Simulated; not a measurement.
# Cd/AlN/Cd, plane by plane

A film of AlN between Cd on both sides, with empty space beyond the electrodes. The atoms were relaxed with PBE.

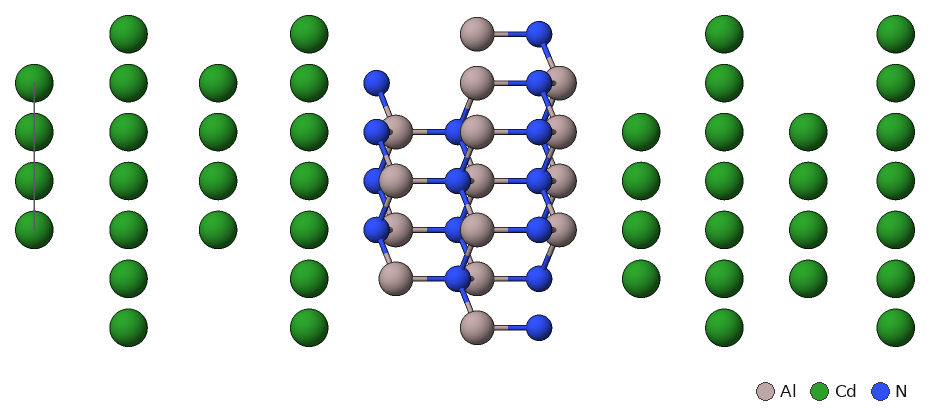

AlN has the zinc-blende structure here. Left to right the picture shows four planes of Cd, six planes that each hold Al or N, and four planes of Cd. From its first to its last plane the AlN film measures 5.74 Å. Next to it the electrodes' nearest planes stand 2.12 Å away on the left and 2.56 Å on the right. To share one net in the plane, the materials are stretched (+) or compressed (−) along the interface: Cd by +1.4 % and AlN by −1.3 %.

| plane | atoms | distance to the next (Å) |
| --- | --- | --- |
| 1 | 1 Cd | 2.96 |
| 2 | 1 Cd | 2.81 |
| 3 | 1 Cd | 2.86 |
| 4 | 1 Cd | 2.12 |
| 5 | 1 N | 0.60 |
| 6 | 1 Al | 1.94 |
| 7 | 1 N | 0.61 |
| 8 | 1 Al | 1.94 |
| 9 | 1 N | 0.64 |
| 10 | 1 Al | 2.56 |
| 11 | 1 Cd | 2.61 |
| 12 | 1 Cd | 2.63 |
| 13 | 1 Cd | 2.74 |
| 14 | 1 Cd |  |

The run (relaxation of atoms, PBE, Al3Cd8N3, 14 atoms, k-mesh 8×8×1, cutoff 420 eV) took 1.9 min on 4 threads of Intel Xeon at 2.50GHz (Skylake/Cascade Lake), shared host.
